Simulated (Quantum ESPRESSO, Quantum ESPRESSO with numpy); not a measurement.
# InGaP2 (invented, CuAu-ordered zincblende type): band edges, effective masses and transport, part 7 of 7

Wanted: the gap, valleys, effective masses and constant-relaxation-time transport of InGaP2 (invented, CuAu-ordered zincblende type).

Quantum ESPRESSO 7.5; DFT PBE, scalar-relativistic, plane waves, GBRV ultrasoft pseudopotentials.

So far. Step 6 (Bands along a path): On this path the gap is direct, 0.80 eV, with the valence top at Γ and the conduction bottom at Γ. Step 9 (Curvature at the band edges): The refined gap is 0.801 eV, within a few meV of the value on the ground-state mesh.

### Step 10. Transport from the interpolated bands

The bands are interpolated by star functions and summed on a fine mesh. With rigid bands and one relaxation time τ, the Seebeck coefficient is free of τ and the conductivities scale with it.

This step: DFT PBE, scalar-relativistic, plane waves, GBRV ultrasoft pseudopotentials (Quantum ESPRESSO with numpy post-processing).

Numbers from this step:

```yaml
hole_density_of_states_mass_at_300_k: 1.01 m_e, all valleys
electron_density_of_states_mass_at_300_k: 0.0836 m_e, all valleys; rough where light
gap_used: 0.8012 eV
```

Rigid bands, constant relaxation time; rows that the mesh does not resolve are left out; y agrees with x. Transport, by row, the first 40 of 42 rows:

```csv
T (K),"doping (cm^-3, + holes)",mu - E_VBM (eV),S x (uV/K),S z (uV/K),sigma/tau x (1/(Ω m s)),sigma/tau z (1/(Ω m s)),kappa_e/tau x (W/(m K s)),kappa_e/tau z (W/(m K s)),S² sigma/tau x (W/(m K² s)),S² sigma/tau z (W/(m K² s)),"R_H, B along z (cm³/C)",Lorenz number (1e-8 V²/K²),conductivity mass (m_e),minority/majority carriers,mean S with tau ~ 1/DOS (uV/K)
300,-1.00e21,1.612,-29.9,-26,9.51e19,6.82e19,7.13e14,5.08e14,8.48e10,4.62e10,-0.00353,2.49,0.327,2.10e-29,5.5
300,-3.00e20,1.394,-40.3,-34.6,3.54e19,2.74e19,2.60e14,2.00e14,5.75e10,3.28e10,-0.0153,2.44,0.258,3.30e-25,-3.5
300,-1.00e20,1.249,-49.4,-46.8,1.50e19,1.26e19,1.11e14,9.02e13,3.66e10,2.76e10,-0.056,2.44,0.198,2.60e-22,8.3
300,1.00e17,0.1433,699,673.1,5.52e15,5.67e15,3.35e10,3.32e10,2.69e9,2.57e9,48.9,2,0.506,5.40e-11,632.9
300,1.00e18,0.0834,500.8,475.1,5.52e16,5.66e16,3.36e11,3.32e11,1.39e10,1.28e10,4.86,2,0.506,5.30e-13,434.7
300,3.00e18,0.0542,406.6,381.3,1.66e17,1.69e17,1.01e12,1.00e12,2.75e10,2.46e10,1.6,2.02,0.506,5.70e-14,340.4
300,1.00e19,0.0205,304.7,280.9,5.58e17,5.55e17,3.45e12,3.39e12,5.18e10,4.38e10,0.462,2.05,0.506,4.70e-15,238.4
300,3.00e19,-0.0152,216.1,196.2,1.70e18,1.60e18,1.08e13,1.05e13,7.92e10,6.15e10,0.139,2.15,0.508,3.90e-16,149.5
300,1.00e20,-0.0682,135.2,126.9,5.64e18,4.78e18,3.84e13,3.57e13,1.03e11,7.70e10,0.0325,2.34,0.527,1.50e-17,71.3
300,3.00e20,-0.1403,87.5,95.1,1.61e19,1.33e19,1.14e14,1.02e14,1.23e11,1.21e11,0.00889,2.42,0.558,3.10e-19,39.5
300,1.00e21,-0.2677,46.5,50.9,5.03e19,4.84e19,3.53e14,3.30e14,1.09e11,1.25e11,0.00354,2.32,0.568,6.70e-22,28.3
600,-1.00e21,1.596,-62.1,-56.3,9.38e19,6.69e19,1.45e15,1.02e15,3.62e11,2.12e11,-0.00355,2.57,0.332,3.20e-15,5.2
600,-3.00e20,1.378,-77.6,-71.7,3.48e19,2.67e19,5.31e14,4.04e14,2.09e11,1.37e11,-0.0154,2.54,0.264,7.10e-13,0.6
600,-1.00e20,1.226,-94.8,-87.5,1.45e19,1.19e19,2.36e14,1.88e14,1.30e11,9.12e10,-0.0567,2.7,0.207,4.00e-11,32.9
600,-3.00e19,1.082,-98,-95.5,5.84e18,4.98e18,1.03e14,8.40e13,5.61e10,4.54e10,-0.212,2.89,0.152,2.20e-9,11
600,-3.00e18,0.8482,-192.6,-192.6,8.31e17,7.09e17,1.08e13,9.09e12,3.08e10,2.63e10,-2.13,2.15,0.107,2.00e-6,-132.6
600,-1.00e18,0.776,-276.2,-276.6,2.89e17,2.46e17,3.54e12,2.98e12,2.20e10,1.88e10,-6.39,2.04,0.103,2.40e-5,-214.3
600,-1.00e17,0.6496,-468.1,-468.8,2.96e16,2.51e16,3.82e11,3.22e11,6.48e9,5.52e9,-63.6,2.15,0.101,0.0028,-406.9
600,1.00e17,0.3457,782.4,779,5.55e15,5.00e15,2.30e11,2.05e11,3.40e9,3.03e9,29.1,6.88,0.527,0.0029,77.2
600,1.00e18,0.2266,611.2,606.4,5.45e16,4.91e16,7.16e11,7.12e11,2.04e10,1.80e10,3.53,2.26,0.535,2.90e-5,517.1
600,3.00e18,0.1694,517.1,512.4,1.63e17,1.47e17,2.11e12,2.10e12,4.37e10,3.86e10,1.18,2.22,0.535,3.10e-6,432.4
600,1.00e19,0.1058,414.4,410.5,5.45e17,4.88e17,7.01e12,6.97e12,9.35e10,8.22e10,0.349,2.22,0.536,2.80e-7,331.1
600,3.00e19,0.045,322.7,320.7,1.63e18,1.45e18,2.11e13,2.08e13,1.70e11,1.49e11,0.113,2.23,0.538,2.80e-8,240.4
600,1.00e20,-0.0299,228.7,231.7,5.39e18,4.71e18,7.02e13,6.73e13,2.82e11,2.53e11,0.0319,2.24,0.546,2.00e-9,150.6
600,3.00e20,-0.1166,155.4,164.2,1.57e19,1.39e19,2.06e14,1.88e14,3.80e11,3.74e11,0.0102,2.21,0.56,1.20e-10,91.5
600,1.00e21,-0.2571,90.6,94.1,4.95e19,4.71e19,6.67e14,6.02e14,4.06e11,4.17e11,0.00353,2.21,0.579,2.50e-12,53.4
900,-1.00e21,1.571,-92.3,-85.1,9.16e19,6.50e19,2.11e15,1.50e15,7.80e11,4.70e11,-0.0036,2.56,0.341,2.70e-10,4.3
900,-3.00e20,1.35,-116.4,-107.4,3.37e19,2.57e19,8.20e14,6.11e14,4.57e11,2.96e11,-0.0156,2.69,0.272,1.50e-8,12.5
900,-1.00e20,1.189,-139.9,-129.9,1.38e19,1.12e19,3.67e14,2.83e14,2.70e11,1.88e11,-0.0574,2.92,0.218,3.70e-7,25.7
900,-3.00e19,1.034,-159.8,-153,5.32e18,4.46e18,1.53e14,1.20e14,1.36e11,1.04e11,-0.216,3.13,0.168,9.20e-6,-24.2
900,-1.00e19,0.9051,-198.8,-194.8,2.13e18,1.80e18,5.73e13,4.57e13,8.41e10,6.83e10,-0.667,2.94,0.14,1.40e-4,-92.7
900,-3.00e18,0.7868,-274.6,-271.7,7.06e17,5.98e17,1.81e13,1.46e13,5.32e10,4.42e10,-2.22,2.81,0.126,0.0022,-180.7
900,-1.00e18,0.6944,-353.3,-350.5,2.49e17,2.11e17,7.90e12,6.55e12,3.10e10,2.59e10,-6.47,3.51,0.122,0.021,-268.4
900,-1.00e17,0.5682,-354.5,-344.6,5.77e16,4.93e16,1.01e13,8.91e12,7.25e9,5.85e9,-25.2,19.6,-,0.53,-397.4
900,1.00e17,0.5183,-155.4,-136.1,3.86e16,3.33e16,1.40e13,1.24e13,9.31e8,6.17e8,-29,40.6,-,0.53,-444.2
900,1.00e18,0.396,546.6,556.5,5.93e16,5.31e16,9.72e12,8.38e12,1.77e10,1.64e10,-2.83e-4,18,0.504,0.023,-381.7
900,3.00e18,0.3121,568.2,572.2,1.59e17,1.44e17,6.19e12,5.50e12,5.15e10,4.70e10,0.96,4.3,0.55,0.0026,90.8
900,1.00e19,0.218,480.2,483.6,5.24e17,4.72e17,1.08e13,9.98e12,1.21e11,1.10e11,0.33,2.31,0.556,2.30e-4,345.9
900,3.00e19,0.1302,388.4,392.1,1.57e18,1.41e18,2.98e13,2.76e13,2.36e11,2.17e11,0.11,2.13,0.558,2.50e-5,299.3
900,1.00e20,0.0281,289.6,294.5,5.18e18,4.66e18,9.78e13,8.92e13,4.35e11,4.04e11,0.0327,2.1,0.562,2.00e-6,209.5
```

Mean of the diagonal. Table of Seebeck coefficient by p-type doping:

```csv
p-type doping (cm^-3),300 K (μV/K),600 K (μV/K),900 K (μV/K)
1.0e17,690,781,-149
1.0e18,492,610,550
3.0e18,398,516,570
1.0e19,297,413,481
3.0e19,210,322,390
1.0e20,132,230,291
3.0e20,90,158,208
1.0e21,48,91.8,129
```

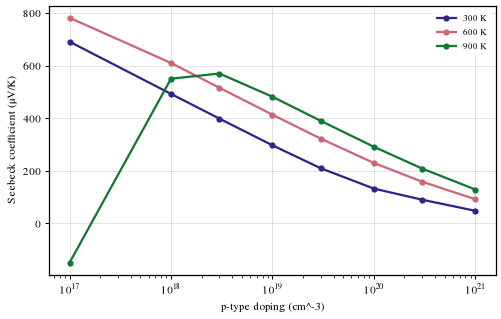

Seebeck coefficient against p-type doping.

The density of states has structure finer than the step of the table below, so its rows give means over 0.25 eV, whole bins alone (the curve runs from -1.5 to 2.3 eV). Peaks (eV: height): -1.160: 2.8, -0.840: 2.77.

Density of states against energy, zero at the valence-band maximum; means over each step:

```csv
energy (eV),density of states (states/eV/cell)
-1.25,2.56
-1.00,2.15
-0.75,2.16
-0.50,1.12
-0.25,0.606
0.00,0.0823
0.25,0
0.50,0
0.75,8.5e-4
1.00,0.0100
1.25,0.0837
1.50,0.292
1.75,0.935
2.00,1.66
```

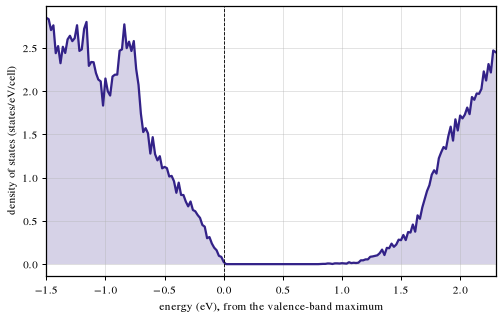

Density of states against energy.

The hot, lightly doped rows show conduction by both carriers. Its onset is set by the gap, which a semilocal level does not get right.

Settings: bands on 14×14×10 points, 1383 star functions (5 a point), sums on 81×81×55; no shift of the gap.

The thermal density-of-states mass of electrons, 0.084 mₑ, differs from 0.070 mₑ from the curvature and the valley count: the sum on the mesh is rough for so light a band.

### Step 11. Summary of results

| Property | Result |
| --- | --- |
| gap | 0.801 eV, direct |
| valence-band maximum | Γ |
| conduction-band minimum | Γ |
| electron masses (mₑ) | 0.0655, 0.0655, 0.0807 |
| hole masses along [100], from the top branch down (mₑ) | 2.77, 0.057 |
| hole masses along [001], from the top branch down (mₑ) | 0.433, 0.433 |
| Seebeck coefficient at 300 K, p-type 1e19 cm⁻³ (x, y, z) | 305, 305, 281 µV/K |

InGaP2 (invented, CuAu-ordered zincblende type) has a direct gap of 0.80 eV at this level, from Γ to Γ, with conductivity masses of 0.070 mₑ (from the curvature) for electrons and 0.51 mₑ (thermal average) for holes. It turns non-parabolic quickly (1.3 per eV), so the mass rises with filling. The valence top is 2-fold degenerate, so holes have several branches whose masses depend on direction. At 1e20 cm⁻³ and 300 K the power factor over τ is larger for holes, by a factor of 2.8; equal relaxation times are assumed, which favours heavy bands. At low doping and high temperature, carriers excited across this gap cut the Seebeck coefficient and raise the Lorenz number. Between 1e17 and 1e18 cm⁻³ the Seebeck coefficient of holes falls by 198 µV/K, the (k/e) ln 10 = 198 µV/K a decade of a non-degenerate gas. Semilocal functionals usually give gaps that are too small, and light masses that are too light along with them. Spin–orbit coupling is left out, which can shift and split bands of the heavier elements. The structure was built on a prototype and is not known to exist; its stability against other structures was not tested.

Wall times in the study that this comes from, which may hold more runs than are used here (Quantum ESPRESSO's pw.x, PBE, InGaP2, 4 atoms, cutoff 45 Ry), all on 4 MPI ranks of Arm Neoverse V1, shared host:

| run | k-mesh | dense mesh | runs | wall time |
| --- | --- | --- | --- | --- |
| SCF | 4×4×4 | – | 1 | 16 s |
| cell relaxation | 6×6×4 | – | 1 | 2.8 min |
| SCF | 6×6×4 | – | 1 | 33 s |
| states at fixed density | 14×14×10 | 14×14×10 | 1 | 99 s |
| bands at fixed density | – | – | 4 | 9 to 92 s each |

Each time is that of one step. Some steps read the files of earlier runs, which need not all be listed here.

[Launcher and loader lines and one remark on files are left out of these logs.]

[Logs are printed without paths, hosts, clocks, repeated set-up lines and the standing remarks that a program may print on its own settings, such as how far it seeks lower states.]

[Hosts, paths, dates, database ids (printed as entryN), source tags and the programs' standing remarks are cut or masked in the printed files.]
